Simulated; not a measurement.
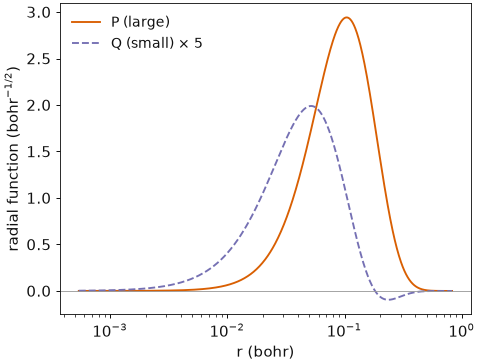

System: Np⁷³⁺ (Z = 93, 20 electrons), configuration [Ar] 3d2 (3d3/2: 2). All numbers are computed, not measured: Dirac Kohn-Sham, LDA (Slater exchange, Perdew-Wang correlation), spin-unpolarised, spherical densities, finite nucleus (the in-house radial solver).

The plot shows the large and small radial components of one occupied spinor.

Which spinor (n, l, j) is it?

Answer. It is 3d3/2. The spinor has κ = 2: the large component has l = 2 and 0 radial nodes, the small one has l = 1. The small component carries 1.0 % of the norm; ⟨r⟩ = 0.123 bohr and the eigenvalue is −9179 eV. The nodes of P give n − l − 1 and its extent picks the shell; Q has as many nodes as P for κ < 0 and one more for κ > 0.

The run behind this took 0.09 s of wall time on one thread (processor not recorded).
